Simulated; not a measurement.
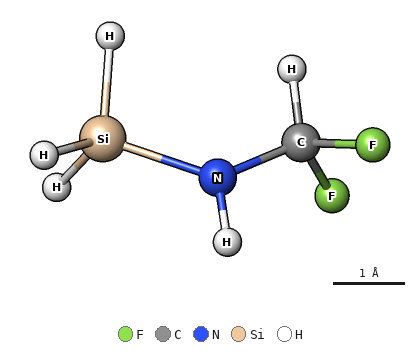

*The starting structure (ball-and-stick view, seen at a tilt).*

Bond lengths as drawn: C–F 1.36 to 1.37 Å, C–H 1.10 Å, C–N 1.40 Å, H–N 1.02 Å, H–Si 1.49 Å and N–Si 1.75 Å.

CH$_{5}$F$_{2}$NSi: nudged elastic band

System: CH$_{5}$F$_{2}$NSi.
Method: RKS B3LYP/def2-SVP.

It belongs to a series of runs on one base structure; here: band between the two ends.

### Input file
```yaml
crystal:
  periodic: [false, false, false]
  atoms:
    - { symbol: F, position_ang: [-1.80735, -1.664163, -0.316184] }
    - { symbol: C, position_ang: [-0.854218, -0.989426, 0.385151] }
    - { symbol: F, position_ang: [-0.23841, -1.940393, 1.160885] }
    - { symbol: "N", position_ang: [0.032501, -0.344244, -0.484157] }
    - { symbol: Si, position_ang: [0.819583, 1.197959, -0.209813] }
    - { symbol: H, position_ang: [-1.346598, -0.271558, 1.064048] }
    - { symbol: H, position_ang: [0.409823, -0.97922, -1.186505] }
    - { symbol: H, position_ang: [2.122003, 1.100862, 0.514745] }
    - { symbol: H, position_ang: [-0.122642, 2.009476, 0.609421] }
    - { symbol: H, position_ang: [1.068308, 1.829606, -1.534791] }
basis:
  gaussian: { orbitals: def2-SVP }
hamiltonian:
  xc: b3lyp
neb:
  order_check: false
  images: 7
  f_tol: 0.05
  max_iterations: 60
  final_atoms:
    - { symbol: F, position_ang: [-1.41562633, -1.71806525, -0.37217675] }
    - { symbol: C, position_ang: [-0.56091136, -0.86853385, 0.25132577] }
    - { symbol: F, position_ang: [0.35990894, -1.60113408, 0.88727572] }
    - { symbol: "N", position_ang: [0.11656468, -0.03904442, -0.73530441] }
    - { symbol: Si, position_ang: [1.11572447, 1.70959396, -0.06850932] }
    - { symbol: H, position_ang: [-1.11856805, -0.2373571, 0.9603619] }
    - { symbol: H, position_ang: [-0.57102304, 0.29975353, -1.41444788] }
    - { symbol: H, position_ang: [1.59340001, 0.92758759, 1.15645207] }
    - { symbol: H, position_ang: [-0.21834942, 2.09808202, 0.59348536] }
    - { symbol: H, position_ang: [0.7818801, -0.62198341, -1.25566246] }
  initial_path:
    images:
      - { positions_ang: [[-1.80735, -1.664163, -0.316184], [-0.854218, -0.989426, 0.385151], [-0.23841, -1.940393, 1.160885], [0.032501, -0.344244, -0.484157], [0.819583, 1.197959, -0.209813], [-1.346598, -0.271558, 1.064048], [0.409823, -0.97922, -1.186505], [2.122003, 1.100862, 0.514745], [-0.122642, 2.009476, 0.609421], [1.068308, 1.829606, -1.534791]] }
      - { positions_ang: [[-1.67995915, -1.73243104, -0.32650518], [-0.81291414, -0.97794418, 0.37294505], [-0.14125693, -1.85133963, 1.15458602], [0.05138996, -0.28923353, -0.51614271], [0.834578, 1.2093693, -0.19940725], [-1.3636043, -0.2973277, 1.03350381], [0.16190553, -0.71482797, -1.22884559], [2.07854364, 1.05452788, 0.59596014], [-0.12130776, 2.05286771, 0.57561997], [1.07562514, 1.49523815, -1.45891426]] }
      - { positions_ang: [[-1.55256829, -1.80069907, -0.33682636], [-0.77161028, -0.96646237, 0.3607391], [-0.04410386, -1.76228625, 1.14828705], [0.07027892, -0.23422307, -0.54812843], [0.84957301, 1.22077961, -0.18900149], [-1.38061059, -0.3230974, 1.00295963], [-0.08601193, -0.45043593, -1.27118617], [2.03508427, 1.00819377, 0.67717528], [-0.11997352, 2.09625941, 0.54181893], [1.08294227, 1.1608703, -1.38303752]] }
      - { positions_ang: [[-1.42517744, -1.86896711, -0.34714754], [-0.73030641, -0.95498055, 0.34853314], [0.05304921, -1.67323288, 1.14198807], [0.08916788, -0.1792126, -0.58011414], [0.86456801, 1.23218991, -0.17859574], [-1.39761689, -0.3488671, 0.97241544], [-0.3339294, -0.1860439, -1.31352676], [1.99162491, 0.96185965, 0.75839041], [-0.11863928, 2.13965112, 0.5080179], [1.09025941, 0.82650244, -1.30716079]] }
      - { positions_ang: [[-1.29778659, -1.93723514, -0.35746872], [-0.68900255, -0.94349874, 0.33632719], [0.15020228, -1.5841795, 1.1356891], [0.10805685, -0.12420214, -0.61209985], [0.87956301, 1.24360022, -0.16818998], [-1.41462319, -0.3746368, 0.94187125], [-0.58184687, 0.07834814, -1.35586735], [1.94816555, 0.91552554, 0.83960555], [-0.11730504, 2.18304283, 0.47421686], [1.09757655, 0.49213459, -1.23128405]] }
      - { positions_ang: [[-1.32724652, -1.88244267, -0.36114573], [-0.65697975, -0.92475751, 0.31507683], [0.20262895, -1.58841815, 1.07358575], [0.1101838, -0.10291271, -0.64290099], [0.93860337, 1.36009865, -0.14326982], [-1.3406094, -0.34031687, 0.94649392], [-0.57914091, 0.13369948, -1.37051248], [1.85947417, 0.91854105, 0.91881718], [-0.14256614, 2.16180263, 0.50403399], [1.01865244, 0.21360509, -1.23737865]] }
      - { positions_ang: [[-1.35670646, -1.82765019, -0.36482274], [-0.62495696, -0.90601629, 0.29382648], [0.25505561, -1.59265679, 1.01148241], [0.11231076, -0.08162328, -0.67370213], [0.99764374, 1.47659709, -0.11834965], [-1.26659562, -0.30599695, 0.95111658], [-0.57643495, 0.18905083, -1.38515762], [1.77078278, 0.92155657, 0.99802881], [-0.16782723, 2.14056243, 0.53385111], [0.93972832, -0.06492441, -1.24347326]] }
      - { positions_ang: [[-1.38616639, -1.77285772, -0.36849974], [-0.59293416, -0.88727507, 0.27257612], [0.30748228, -1.59689544, 0.94937906], [0.11443772, -0.06033385, -0.70450327], [1.0566841, 1.59309552, -0.09342948], [-1.19258183, -0.27167703, 0.95573924], [-0.573729, 0.24440218, -1.39980275], [1.6820914, 0.92457208, 1.07724044], [-0.19308833, 2.11932223, 0.56366824], [0.86080421, -0.34345391, -1.24956786]] }
      - { positions_ang: [[-1.41562633, -1.71806525, -0.37217675], [-0.56091136, -0.86853385, 0.25132577], [0.35990894, -1.60113408, 0.88727572], [0.11656468, -0.03904442, -0.73530441], [1.11572447, 1.70959396, -0.06850932], [-1.11856805, -0.2373571, 0.9603619], [-0.57102304, 0.29975353, -1.41444788], [1.59340001, 0.92758759, 1.15645207], [-0.21834942, 2.09808202, 0.59348536], [0.7818801, -0.62198341, -1.25566246]] }
```

Machine: 2 threads of AMD EPYC (Zen 5), 16 GiB of memory available, shared host.

Command:
```bash
dft run input.yaml --threads 2 --pin off --max-ram 3072MiB --backend cpu --events-out ev --progress --plain --runs-dir out
```

### Log
```
Engine: dft, x86_64-unknown-linux-gnu
Functional definition: B3LYP
  parameter a0 = 0.2
  parameter ax = 0.72
  parameter ac = 0.81
  exchange = (1 - a0 - ax)*slater_x + ax*b88_x + a0*exact_x
  correlation = (1 - ac)*vwn_rpa_c + ac*lyp_c
1056 factors; integrals over basis functions are off by at most 3.1e-4 eV
mean field evaluation 1: about -15907.4681 eV, gradient 5.2e1 eV
mean field evaluation 2: about -15902.6017 eV, gradient 7.0e1 eV
mean field evaluation 4: about -15912.2302 eV, gradient 3.4e0 eV
mean field evaluation 8: about -15912.2760 eV, gradient 3.4e-2 eV
mean field -15912.27603809 eV, -584.7653586716 hartree, gradient 2.6e-5 eV, S^2 0.000000; 0 other end points of the search recorded, 0 dependent functions left out
the calculation of the forces begins
reference -15912.27626269 eV, -584.7653669257 hartree; 25, 25 occupied and 74, 74 virtual orbitals, 1056 factors
1056 factors; integrals over basis functions are off by at most 8.8e-4 eV
mean field evaluation 16: about -15906.9172 eV, gradient 4.4e1 eV
mean field -15910.56399171 eV, -584.7024421276 hartree, gradient 4.6e-5 eV, S^2 0.000000; 0 other end points of the search recorded, 0 dependent functions left out
[... from here on the field's lines of each further geometry are left out, up to the last ...]
NEB iter   1: max|band force component| = 2.541e1 eV/Å  barrier→ = 4.5515 eV  barrier← = 2.8395 eV  Δτ_max = 0.1984 Å  (223 SCF iters)
NEB iter   2: max|band force component| = 4.305e0 eV/Å  barrier→ = 3.6023 eV  barrier← = 1.8902 eV  Δτ_max = 0.1961 Å  (196 SCF iters)
NEB iter   3: max|band force component| = 1.603e0 eV/Å  barrier→ = 3.3432 eV  barrier← = 1.6312 eV  Δτ_max = 0.1984 Å  (193 SCF iters)
NEB iter   4: max|band force component| = 1.086e0 eV/Å  barrier→ = 3.1212 eV  barrier← = 1.4092 eV  Δτ_max = 0.1967 Å  (195 SCF iters)
NEB iter   5: max|band force component| = 1.526e0 eV/Å  barrier→ = 2.7059 eV  barrier← = 0.9939 eV  Δτ_max = 0.0988 Å  (197 SCF iters)
NEB iter   6: max|band force component| = 1.384e0 eV/Å  barrier→ = 2.4921 eV  barrier← = 0.7800 eV  Δτ_max = 0.0986 Å  (197 SCF iters)
NEB iter   7: max|band force component| = 1.190e0 eV/Å  barrier→ = 2.4307 eV  barrier← = 0.7186 eV  CI = image 6  Δτ_max = 0.2000 Å  (197 SCF iters)
NEB iter   8: max|band force component| = 1.342e0 eV/Å  barrier→ = 3.0601 eV  barrier← = 1.3481 eV  CI = image 6  Δτ_max = 0.0985 Å  (198 SCF iters)
NEB iter   9: max|band force component| = 9.487e-1 eV/Å  barrier→ = 3.1802 eV  barrier← = 1.4682 eV  CI = image 6  Δτ_max = 0.0978 Å  (199 SCF iters)
NEB iter  10: max|band force component| = 3.342e-1 eV/Å  barrier→ = 3.1501 eV  barrier← = 1.4381 eV  CI = image 6  Δτ_max = 0.0485 Å  (198 SCF iters)
NEB iter  11: max|band force component| = 1.202e-1 eV/Å  barrier→ = 3.1425 eV  barrier← = 1.4304 eV  CI = image 6  Δτ_max = 0.1939 Å  (179 SCF iters)
NEB iter  12: max|band force component| = 2.560e-1 eV/Å  barrier→ = 3.1397 eV  barrier← = 1.4277 eV  CI = image 6  Δτ_max = 0.0975 Å  (194 SCF iters)
NEB iter  13: max|band force component| = 2.968e-1 eV/Å  barrier→ = 3.1378 eV  barrier← = 1.4258 eV  CI = image 6  Δτ_max = 0.0491 Å  (195 SCF iters)
NEB iter  14: max|band force component| = 1.750e-1 eV/Å  barrier→ = 3.1357 eV  barrier← = 1.4236 eV  CI = image 6  Δτ_max = 0.0491 Å  (198 SCF iters)
NEB iter  15: max|band force component| = 1.475e-1 eV/Å  barrier→ = 3.1338 eV  barrier← = 1.4218 eV  CI = image 6  Δτ_max = 0.0490 Å  (197 SCF iters)
NEB iter  16: max|band force component| = 1.512e-1 eV/Å  barrier→ = 3.1325 eV  barrier← = 1.4204 eV  CI = image 6  Δτ_max = 0.0490 Å  (197 SCF iters)
NEB iter  17: max|band force component| = 1.299e-1 eV/Å  barrier→ = 3.1318 eV  barrier← = 1.4198 eV  CI = image 6  Δτ_max = 0.0490 Å  (197 SCF iters)
NEB iter  18: max|band force component| = 1.082e-1 eV/Å  barrier→ = 3.1315 eV  barrier← = 1.4194 eV  CI = image 6  Δτ_max = 0.0490 Å  (198 SCF iters)
NEB iter  19: max|band force component| = 9.743e-2 eV/Å  barrier→ = 3.1313 eV  barrier← = 1.4193 eV  CI = image 6  Δτ_max = 0.0981 Å  (193 SCF iters)
NEB iter  20: max|band force component| = 6.102e-2 eV/Å  barrier→ = 3.1313 eV  barrier← = 1.4192 eV  CI = image 6  Δτ_max = 0.0981 Å  (200 SCF iters)
NEB iter  21: max|band force component| = 9.241e-2 eV/Å  barrier→ = 3.1313 eV  barrier← = 1.4192 eV  CI = image 6  Δτ_max = 0.0490 Å  (187 SCF iters)
NEB iter  22: max|band force component| = 9.800e-2 eV/Å  barrier→ = 3.1312 eV  barrier← = 1.4192 eV  CI = image 6  Δτ_max = 0.0245 Å  (177 SCF iters)
the calculation of the forces begins
reference -15910.48823037 eV, -584.6996579500 hartree; 25, 25 occupied and 74, 74 virtual orbitals, 1056 factors
1056 factors; integrals over basis functions are off by at most 1.0e-3 eV
mean field -15909.14479712 eV, -584.6502876884 hartree, gradient 3.4e-5 eV, S^2 0.000000; 1 other end points of the search recorded, 0 dependent functions left out
the calculation of the forces begins
reference -15909.14502153 eV, -584.6502959355 hartree; 25, 25 occupied and 74, 74 virtual orbitals, 1056 factors
NEB iter  23: max|band force component| = 4.092e-2 eV/Å  barrier→ = 3.1312 eV  barrier← = 1.4192 eV  CI = image 6  Δτ_max = 0.0000 Å  (359 SCF iters)
```

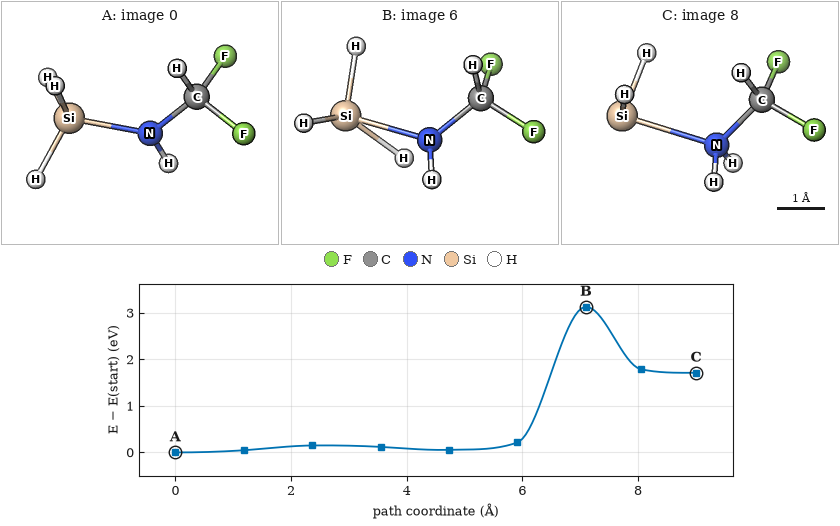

*Images of the last band (counted from 0; ball-and-stick, seen at a tilt) above the energy along the path; the line is a cubic interpolation that uses the forces.*

The highest image is number 6, 3.131 eV above the start and 1.419 eV above the end (the climbing image); the end lies 1.712 eV above the start. The path is 9.00 Å long. The band converged in 23 iterations.

```
Total energy: -15909.14502153 eV, -584.6502959355 hartree
Atom 0 at    -1.374025    -1.931646    -0.460750 Å, force     0.000146    -0.000360     0.000540 eV/Å
Atom 1 at    -0.634897    -1.055276     0.265087 Å, force     0.000824    -0.000096    -0.000297 eV/Å
Atom 2 at     0.428351    -1.718284     0.777896 Å, force    -0.000467     0.000409    -0.000391 eV/Å
Atom 3 at    -0.164954    -0.006255    -0.574755 Å, force     0.000643    -0.000921    -0.003420 eV/Å
Atom 4 at     1.134638     1.386317    -0.065077 Å, force     0.001262     0.000992     0.002379 eV/Å
Atom 5 at    -1.253943    -0.702696     1.114547 Å, force    -0.000378     0.000286    -0.000231 eV/Å
Atom 6 at    -0.821093     0.237417    -1.316062 Å, force    -0.001440     0.000244     0.000971 eV/Å
Atom 7 at     1.378431     0.957684     1.349974 Å, force     0.000770     0.000232    -0.000154 eV/Å
Atom 8 at     0.306160     2.640767     0.034937 Å, force    -0.000340    -0.000132    -0.000652 eV/Å
Atom 9 at     1.084334     0.140871    -1.122997 Å, force    -0.001020    -0.000654     0.001256 eV/Å
Dipole moment:    -0.332037     0.202663    -0.081517 e Å
this run last wrote the band of iteration 23 to [file]
```

### The last band as extended XYZ (Å, eV, eV/Å)
```
10
Properties=species:S:1:pos:R:3:forces:R:3 image=0 energy=-15912.27604
F    -1.8074   -1.6642   -0.3162    0.0085   0.0062   0.0097
C    -0.8542   -0.9894    0.3852   -0.0097  -0.0186   0.0066
F    -0.2384   -1.9404    1.1609   -0.0081   0.0143  -0.0103
N     0.0325   -0.3442   -0.4842   -0.0013  -0.0108  -0.0027
Si    0.8196    1.1980   -0.2098    0.0033   0.0025   0.0110
H    -1.3466   -0.2716    1.0640    0.0043  -0.0056  -0.0050
H     0.4098   -0.9792   -1.1865   -0.0002   0.0069   0.0004
H     2.1220    1.1009    0.5147    0.0033   0.0019  -0.0072
H    -0.1226    2.0095    0.6094   -0.0025   0.0024  -0.0065
H     1.0683    1.8296   -1.5348    0.0026   0.0010   0.0041
10
Properties=species:S:1:pos:R:3:forces:R:3 image=1 energy=-15912.22943
F    -1.6725   -1.8745   -0.2112   -0.0314   0.0236   0.0032
C    -0.8076   -1.0354    0.4132   -0.0052   0.0020   0.0016
F     0.1038   -1.8431    1.0526   -0.0103  -0.0220  -0.0121
N    -0.2135   -0.1854   -0.5316    0.0039   0.0024  -0.0076
Si    0.7994    1.2088   -0.1821   -0.0045   0.0000   0.0019
H    -1.3459   -0.4798    1.2019    0.0169   0.0201   0.0095
H    -0.0468   -0.6668   -1.4128    0.0559  -0.0414  -0.0010
H     1.8403    0.9225    0.8479    0.0090   0.0113  -0.0083
H    -0.0236    2.3539    0.3009   -0.0169  -0.0104   0.0158
H     1.4493    1.5488   -1.4760   -0.0176   0.0145  -0.0031
10
Properties=species:S:1:pos:R:3:forces:R:3 image=2 energy=-15912.12684
F    -1.2897   -2.1344   -0.2833    0.0044   0.0024   0.0154
C    -0.7722   -1.0865    0.4138   -0.0074   0.0008  -0.0175
F     0.2173   -1.5530    1.2206    0.0017  -0.0027   0.0071
N    -0.2457   -0.1489   -0.5044   -0.0242  -0.0215   0.0130
Si    0.8767    1.1619   -0.1929    0.0016   0.0027   0.0136
H    -1.5764   -0.7199    1.0836   -0.0005   0.0055  -0.0060
H    -0.7465   -0.1730   -1.3881    0.0239   0.0115  -0.0149
H     1.7638    0.7683    0.9304    0.0138  -0.0037  -0.0077
H     0.2021    2.4487    0.1669   -0.0008  -0.0010  -0.0009
H     1.6536    1.3857   -1.4438   -0.0126   0.0059  -0.0022
10
Properties=species:S:1:pos:R:3:forces:R:3 image=3 energy=-15912.15724
F    -0.9160   -2.1815   -0.4843    0.0250   0.0122  -0.0091
C    -0.7662   -1.1278    0.3778   -0.0184  -0.0093  -0.0231
F     0.2548   -1.4303    1.2139    0.0180   0.0209   0.0041
N    -0.4782    0.0658   -0.3133    0.0149  -0.0027   0.0200
Si    0.9279    1.1157   -0.2132   -0.0248  -0.0116  -0.0030
H    -1.6981   -1.0849    0.9738   -0.0102  -0.0409  -0.0012
H    -1.1854    0.2752   -1.0128   -0.0272   0.0445   0.0283
H     1.6816    0.7961    1.0225   -0.0066   0.0063   0.0122
H     0.4329    2.5229   -0.1644    0.0194   0.0090  -0.0325
H     1.8297    0.9978   -1.3973    0.0097  -0.0285   0.0043
10
Properties=species:S:1:pos:R:3:forces:R:3 image=4 energy=-15912.22038
F    -1.1640   -2.0074   -0.6499    0.0359  -0.0051   0.0059
C    -0.7384   -1.1419    0.3177   -0.0199   0.0181  -0.0181
F     0.4624   -1.5861    0.7812    0.0096   0.0104   0.0037
N    -0.5623    0.1564   -0.1968    0.0135  -0.0357   0.0125
Si    0.9253    1.0908   -0.1630   -0.0211  -0.0074  -0.0146
H    -1.4655   -1.2213    1.1484   -0.0306  -0.0224  -0.0124
H    -1.3416    0.4710   -0.7662   -0.0283   0.0447   0.0387
H     1.4578    1.1664    1.2244    0.0123   0.0042  -0.0105
H     0.5151    2.4458   -0.6272    0.0083  -0.0058  -0.0170
H     1.9941    0.5752   -1.0657    0.0202  -0.0009   0.0119
10
Properties=species:S:1:pos:R:3:forces:R:3 image=5 energy=-15912.06079
F    -1.4709   -1.9296   -0.4129   -0.0764   0.0148   0.0111
C    -0.7561   -1.0702    0.3539   -0.0727  -0.0195   0.0544
F     0.4119   -1.7100    0.7027   -0.0186   0.0007  -0.0535
N    -0.5087    0.1090   -0.3695   -0.2070   0.1240   0.1110
Si    0.8786    1.1516   -0.1111   -0.1943  -0.1689  -0.0043
H    -1.3028   -0.8975    1.2964   -0.0396  -0.1438   0.1219
H    -0.8635    0.0663   -1.3210   -0.0398  -0.1308   0.0025
H     1.4173    0.9195    1.2551    0.0212  -0.0393  -0.0517
H     0.4699    2.5847   -0.2087    0.1190  -0.0427  -0.1594
H     1.8073    0.7251   -1.1822    0.5082   0.4056  -0.0320
10
Properties=species:S:1:pos:R:3:forces:R:3 image=6 energy=-15909.14480
F    -1.3740   -1.9316   -0.4607    0.0001  -0.0004   0.0005
C    -0.6349   -1.0553    0.2651    0.0008  -0.0001  -0.0003
F     0.4284   -1.7183    0.7779   -0.0005   0.0004  -0.0004
N    -0.1650   -0.0063   -0.5748    0.0006  -0.0009  -0.0034
Si    1.1346    1.3863   -0.0651    0.0013   0.0010   0.0024
H    -1.2539   -0.7027    1.1145   -0.0004   0.0003  -0.0002
H    -0.8211    0.2374   -1.3161   -0.0014   0.0002   0.0010
H     1.3784    0.9577    1.3500    0.0008   0.0002  -0.0002
H     0.3062    2.6408    0.0349   -0.0003  -0.0001  -0.0007
H     1.0843    0.1409   -1.1230   -0.0010  -0.0007   0.0013
10
Properties=species:S:1:pos:R:3:forces:R:3 image=7 energy=-15910.48800
F    -1.3475   -1.8426   -0.4311    0.0201   0.0358   0.0007
C    -0.5397   -0.9895    0.2491    0.0434   0.0286  -0.0149
F     0.4657   -1.7009    0.7710    0.0154   0.0069  -0.0050
N     0.0229   -0.0079   -0.6648    0.0836  -0.0068  -0.0413
Si    1.3043    1.5804   -0.0130    0.0675   0.0882   0.0364
H    -1.1235   -0.5036    1.0478    0.0519   0.0817  -0.0386
H    -0.7275    0.3883   -1.2385    0.0487   0.0679   0.0312
H     1.2641    1.0044    1.4027   -0.0584   0.0196   0.0341
H     0.0828    2.4856    0.1814   -0.1029  -0.0636   0.0702
H     0.6813   -0.4652   -1.3018   -0.1693  -0.2583  -0.0729
10
Properties=species:S:1:pos:R:3:forces:R:3 image=8 energy=-15910.56399
F    -1.4156   -1.7181   -0.3722   -0.0016   0.0027   0.0021
C    -0.5609   -0.8685    0.2513    0.0067  -0.0060  -0.0105
F     0.3599   -1.6011    0.8873   -0.0018   0.0026  -0.0023
N     0.1166   -0.0390   -0.7353    0.0124   0.0011   0.0068
Si    1.1157    1.7096   -0.0685   -0.0028  -0.0001  -0.0005
H    -1.1186   -0.2374    0.9604   -0.0006   0.0014  -0.0004
H    -0.5710    0.2998   -1.4144   -0.0061  -0.0020   0.0000
H     1.5934    0.9276    1.1565    0.0000  -0.0001   0.0015
H    -0.2183    2.0981    0.5935    0.0011   0.0003  -0.0016
H     0.7819   -0.6220   -1.2557   -0.0072   0.0000   0.0049
```

### Results in brief

```json
{"quantity": "outcome", "value": "converged"}
{"quantity": "highest image above the start", "value": "3.131 eV"}
{"quantity": "highest image above the end", "value": "1.419 eV"}
{"quantity": "wall time", "value": "2.6 min (CPU time 5 min)"}
{"quantity": "peak memory", "value": "0.22 GiB"}
```

Whether the highest image is a saddle point, and of what order, was not checked.
